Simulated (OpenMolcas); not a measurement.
**BH$_{3}$ (charge +1): single-point calculation**

System: BH$_{3}$, charge +1, multiplicity 2.
Method: NEVPT2/3-21G (OpenMolcas 26.06).

The geometry is that of the parent species in another charge or spin state. The geometry comes from this level: PBE0-D4/def2-TZVP.

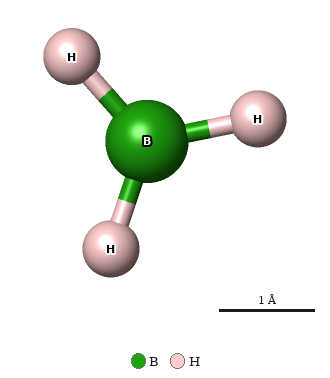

Fig. 1: The input geometry (ball-and-stick view, seen on its broad side). Bond lengths as drawn: B–H 1.19 Å.

### The input
```
&GATEWAY
BasLib = $CurrDir
Coord
4
bohr
B      0.02626719    -0.02853486    -0.00963760
H      1.85608900     0.72130846     1.07487622
H     -0.52194236    -2.21438107     0.08125822
H     -1.25553404     1.40765699    -1.18466931
Basis = 3-21G
Group = NoSym
&SEWARD
&RASSCF
FileOrb = $CurrDir/step2.RasOrb
Spin = 2
Nactel = 7 0 0
Inactive = 0
Ras2 = 7
OrbListing = Nothing
OrbAppear = Compact
&CASPT2
SC-NEVPT2
Frozen = 1
```

Run on 1 thread of Arm Neoverse V2, 24 GiB of memory available, shared host.

Run as:
```bash
export MOLCAS_MEM=1860
pymolcas step5.input > step5.log
```

### Output
```
--- Start Module: gateway ---

                                              &GATEWAY

                       available to each process: 1.9 GB of memory, 1 thread

 Basis Set     1 Label: B.3-21G
 Basis set is read from library:.
 basistype.tbl is not found

 Basis Set     2 Label: H.3-21G
 Basis set is read from library:.
 basistype.tbl is not found

++    Symmetry information:
      ---------------------

                    Character Table for C1

                             E
                    a        1  x, y, xy, Rz, z, xz, Ry, yz, Rx, I
--

++    Basis set information:
      ----------------------

      Basis set label: B.3-21G.........

      Electronic valence basis set:
      ------------------
      Associated Effective Charge   5.000000 au
      Associated Actual Charge      5.000000 au
      Nuclear Model: Point charge

      Shell  nPrim  nBasis  Cartesian Spherical Contaminant
         s       6       3        X
         p       3       2        X

      Basis set label: H.3-21G.........

      Electronic valence basis set:
      ------------------
      Associated Effective Charge   1.000000 au
      Associated Actual Charge      1.000000 au
      Nuclear Model: Point charge

      Shell  nPrim  nBasis  Cartesian Spherical Contaminant
         s       3       2        X
--

++    Molecular structure info:
      -------------------------

                    ************************************************
                    **** Cartesian Coordinates / bohr, angstrom ****
                    ************************************************

     Center  Label                x              y              z                     x              y              z
        1      B1               0.026267      -0.028535      -0.009638              0.013900      -0.015100      -0.005100
        2      H2               1.856089       0.721308       1.074876              0.982200       0.381700       0.568800
        3      H3              -0.521942      -2.214381       0.081258             -0.276200      -1.171800       0.043000
        4      H4              -1.255534       1.407657      -1.184669             -0.664400       0.744900      -0.626900

                    ***************************************
                    *    InterNuclear Distances / bohr    *
                    ***************************************

               1 B1            2 H2            3 H3            4 H4
    1 B1       0.000000
    2 H2       2.255368        0.000000
    3 H3       2.255376        3.906480        0.000000
    4 H4       2.255296        3.906254        3.906391        0.000000

                    *******************************************
                    *    InterNuclear Distances / angstrom    *
                    *******************************************

               1 B1            2 H2            3 H3            4 H4
    1 B1       0.000000
    2 H2       1.193489        0.000000
    3 H3       1.193493        2.067220        0.000000
    4 H4       1.193451        2.067100        2.067173        0.000000

                    **************************************
                    *    Valence Bond Angles / degree    *
                    **************************************
                          Atom centers                 Phi
                      2 H2       1 B1       3 H3       120.00
                      2 H2       1 B1       4 H4       120.00
                      3 H3       1 B1       4 H4       120.00
--

            Nuclear Potential Energy              7.41883824 au

--- Stop Module: gateway /rc=_RC_ALL_IS_WELL_ ---

--- Start Module: seward ---

                                              &SEWARD

                       available to each process: 1.9 GB of memory, 1 thread

               SEWARD will generate:
                  Multipole Moment integrals up to order  2
                  Kinetic Energy integrals
                  Nuclear Attraction integrals (point charge)
                  One-Electron Hamiltonian integrals
                  Velocity integrals
                  Orbital angular momentum around (  0.0263  -0.0285  -0.0096 )
                  Velocity quadrupole around (  0.0263  -0.0285  -0.0096 )
                  Two-Electron Repulsion integrals

                   Integrals are discarded if absolute value <: 1.00E-14
                   Integral cutoff threshold is set to       <: 1.00E-16

            Nuclear Potential Energy              7.41883824 au

      Basis set specifications :
      Symmetry species         a
      Basis functions           15

--- Stop Module: seward /rc=_RC_ALL_IS_WELL_ ---

--- Start Module: rasscf ---

                                              &RASSCF

                       available to each process: 1.9 GB of memory, 1 thread

      Header of the ONEINT file:
      --------------------------

      OrdInt status: non-squared

      Cartesian coordinates in angstrom:
      -----------------------------------------------------
      No.  Label        X            Y            Z
      -----------------------------------------------------
       1   B1         0.01390000  -0.01510000  -0.00510000
       2   H2         0.98220000   0.38170000   0.56880000
       3   H3        -0.27620000  -1.17180000   0.04300000
       4   H4        -0.66440000   0.74490000  -0.62690000
      -----------------------------------------------------
      Nuclear repulsion energy =    7.41883824

++    Wave function specifications:
      -----------------------------

      Number of closed shell electrons           0
      Number of electrons in active shells       7
      Max number of holes in RAS1 space          0
      Max nr of electrons in RAS3 space          0
      Number of inactive orbitals                0
      Number of active orbitals                  7
      Number of secondary orbitals               8
      Spin quantum number                      0.5
      State symmetry                             1
--

++    Orbital specifications:
      -----------------------

      Symmetry species                           1
                                                 a
      Frozen orbitals                            0
      Inactive orbitals                          0
      Active orbitals                            7
      RAS1 orbitals                              0
      RAS2 orbitals                              7
      RAS3 orbitals                              0
      Secondary orbitals                         8
      Deleted orbitals                           0
      Number of basis functions                 15
--

++    CI expansion specifications:
      ----------------------------

      Number of CSFs                           784
      Number of determinants                  1225
      Number of root(s) required                 1
      Root chosen for geometry opt.              1
      CI root used                               1

      highest root included in the CI            1
      max. size of the explicit Hamiltonian    200
--

++    Optimization specifications:
      ----------------------------

      RASSCF algorithm: Conventional
      Maximum number of macro iterations       200
      Maximum number of SX iterations          100
      Threshold for RASSCF energy            1.000E-08
      Threshold for max MO rotation          1.000E-01
      Threshold for max BLB element          1.000E-04
      Level shift parameter                  5.000E-01
      Make Quasi-Newton update
--

      The MO-coefficients are taken from the file:
      step2.RasOrb
      Title: RASSCF average (pseudo-natural) orbitals

      Total molecular charge    1.00

      ************************************************************************************************************************
      *                                            Wave function control section                                             *
      ************************************************************************************************************************

                                         RASSCF iterations: Energy and convergence statistics
                                         ----------------------------------------------------

          iter iter root      energy       change     param      element    value   shift minimum  type update hh:mm:ss
 Nr of preliminary CI iterations:   3
        1   1    4    1   -25.81407233    0.00E+00  -6.15E-05    4  10 1  2.51E-05   0.05   0.00    SX    NO    0:00:00
        2   1    3    1   -25.81407233   -2.39E-09  -2.85E-05    4  10 1  5.93E-06   0.05   0.00    SX    NO    0:00:00
        3   1    3    1   -25.81407233   -1.52E-10  -1.44E-05    4  10 1  1.41E-06   0.05   0.00    SX    NO    0:00:00
        4   3    4    1   -25.81407234   -9.59E-09   8.48E-05    3  12 1 -1.95E-05   0.05   0.00    SX    NO    0:00:00
      Convergence after  4 iterations
        5   1    4    1   -25.81407234   -1.92E-09   8.48E-05    4  10 1  4.55E-06   0.05   0.00    SX    NO    0:00:00

      ************************************************************************************************************************
                                                      Wave function printout:
                       occupation of active orbitals, and spin coupling of open shells (u,d: Spin up or down)
      ************************************************************************************************************************

      Note: transformation to natural orbitals
      has been made, which may change the order of the CSFs.

      printout of CI-coefficients larger than  0.05 for root  1
      energy=     -25.814072
      conf/sym  1111111     Coeff  Weight
            56  22u0020  -0.05878 0.00346
           101  u2du020  -0.09507 0.00904
           146  u2ud020  -0.05436 0.00295
           200  02u2020  -0.98152 0.96338
           277  022002u   0.06145 0.00378
           711  00u2220  -0.07140 0.00510

      Natural orbitals and occupation numbers for root  1
      sym 1:   0.024485   1.979953   1.002622   1.963211   0.018912   1.999967   0.010849

      ************************************************************************************************************************
      *                                                    Final results                                                     *
      ************************************************************************************************************************

++    Final optimization conditions:
      ------------------------------

      Average CI energy                             -25.81407234
      RASSCF energy for state  1                    -25.81407234
      Super-CI energy                                -0.00000000
      RASSCF energy change                            0.00000000
      Max change in MO coefficients               1.364E-04
      Max non-diagonal density matrix element     8.483E-05
      Maximum BLB matrix element                  4.546E-06
      (orbital pair   4,  10 in symmetry   1)
      Norm of electronic gradient            8.073E-06
--

      Final state energy(ies):
      ------------------------

::    RASSCF root number  1 Total energy:    -25.81407234
      Von Neumann Entropy (Root   1) =  0.72230

      Mulliken population analysis for root number:  1
      -----------------------------------------------

++    Molecular charges:
      ------------------

      Mulliken charges per centre
      ---------------------------

                B1      H2      H3      H4
      Total    4.6712  0.8674  0.7311  0.7303

      N-E      0.3288  0.1326  0.2689  0.2697

      Total electronic charge=    7.000000

      Total            charge=    1.000000
--

      Expectation values of various properties for root number:  1
      -----------------------------------------------------------

++    Molecular properties:
      ---------------------

      Charge (e):
                      =    1.0000
      Dipole Moment (debye):
      Origin of the operator (angstrom)=    0.0139   -0.0151   -0.0051
                   X= -7.5866E-01               Y= -3.0612E-01               Z= -4.5065E-01           Total=  9.3400E-01
      Center of Charge (angstrom)
                     X=   -0.14405643               Y=   -0.07882429               Z=   -0.09890841
      Quadrupole Moment (debye*angstrom):
      Origin of the operator (angstrom)=    0.0139   -0.0151   -0.0051
                  XX= -5.7999E+00              XY= -4.9805E-01              XZ= -1.6419E-02              YY= -3.7556E+00
                  YZ= -7.3354E-01              ZZ= -5.4761E+00
      In traceless form (debye*angstrom)
                  XX= -1.1840E+00              XY= -7.4707E-01              XZ= -2.4629E-02              YY=  1.8824E+00
                  YZ= -1.1003E+00              ZZ= -6.9839E-01
--

      Mulliken spin population analysis for root number:  1
      ---------------------------------------------------

++    Molecular charges:
      ------------------

      Mulliken spin population per centre
      ---------------------------

                B1      H2      H3      H4
      Total    0.2843 -0.0277  0.3705  0.3730

      Total electronic spin=    1.000000
--

      Average orbitals are written to the RASORB file
      Natural orbitals for root   1 are written to the RASORB.1 file
      Spin density orbitals for root   1 are written to the SPDORB.1 file

--- Stop Module: rasscf /rc=_RC_ALL_IS_WELL_ ---

--- Start Module: caspt2 ---

                                              &CASPT2

                       available to each process: 1.9 GB of memory, 1 thread

 ###############################################################################
 ###    WARNING: User changed nr of frozen orbitals.                         ###
 ###############################################################################
 ###    ERROR: Too many frozen orbitals!                                     ###
 ###############################################################################
--- Stop Module: caspt2 /rc=_RC_INPUT_ERROR_ ---

.####################.
.# User input error #.
.####################.

    Timing: Wall=1.35 User=1.06 System=0.28
```

### What the run reported

- outcome: refused by the program
- basis functions: 15

### What went wrong

The program refused the input.

Time and hardware: the OpenMolcas run behind this (4 atoms in its input) lasted 1.6 s of wall time on one thread of Arm Neoverse V2. The machine was shared with other jobs.
